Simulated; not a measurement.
# Single-point calculation of SiH$_{3}$Cl

SiH$_{3}$Cl, computed with B3LYP/def2-TZVPP, RKS.

The geometry was optimised with B3LYP/def2-SVP.

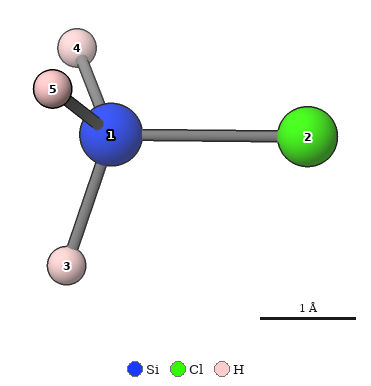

**Figure 1.** The input geometry (ball-and-stick view, seen on its broad side; atoms are numbered from 1 in the order of the input). Bond lengths as drawn: Cl–Si 2.08 Å and H–Si 1.49 Å.

**The input**
```yaml
crystal:
  periodic: [false, false, false]
  atoms:
    - symbol: Si
      position_ang: [-0.109277, 0.017834, -0.030358]
    - symbol: Cl
      position_ang: [1.865418, -0.520884, 0.334893]
    - symbol: H
      position_ang: [-0.961422, -0.486455, 1.078953]
    - symbol: H
      position_ang: [-0.544604, -0.584042, -1.318481]
    - symbol: H
      position_ang: [-0.200216, 1.500048, -0.106507]
basis:
  gaussian: {orbitals: def2-TZVPP}
hamiltonian: {xc: {name: B3LYP}}
```

Run as:
```bash
dft run run.yaml --threads 1 --pin off --max-ram 3480MiB --events-out events.jsonl --progress --plain --runs-dir runs
```

**What the program printed**
```
Functional definition: B3LYP
  name "B3LYP"
  parameter a0 = 0.2
  parameter ax = 0.72
  parameter ac = 0.81
  exchange = (1 - a0 - ax)*slater_x + ax*b88_x + a0*exact_x
  correlation = (1 - ac)*vwn_rpa_c + ac*lyp_c
781 factors; their error is unknown
mean field evaluation 1: about -20451.5499 eV, gradient 1.3e1 eV
mean field evaluation 2: about -20451.8613 eV, gradient 8.5e0 eV
mean field evaluation 4: about -20451.9913 eV, gradient 2.7e-1 eV
mean field evaluation 8: about -20452.0239 eV, gradient 1.2e-1 eV
mean field evaluation 16: about -20452.0239 eV, gradient 1.6e-5 eV
mean field -20452.02394554 eV, -751.5980171187 hartree, gradient 1.6e-5 eV, S^2 0.000000; 0 other end points of the search recorded, 0 dependent functions left out
reference -20452.02417045 eV, -751.5980253841 hartree; 17, 17 occupied and 109, 109 virtual orbitals, 781 factors
Total energy: -20452.02417045 eV, -751.5980253841 hartree
```

**Summary**

```json
{"quantity": "outcome", "value": "converged"}
{"quantity": "total energy", "value": "−751.598025 hartree"}
{"quantity": "basis functions", "value": "126"}
{"quantity": "SCF solution under orbital rotations", "value": "stable"}
{"quantity": "hardware", "value": "1 thread of Arm Neoverse V2, 24 GiB of memory available, shared host"}
{"quantity": "wall time", "value": "1.8 s"}
{"quantity": "peak memory", "value": "0.18 GiB"}
```
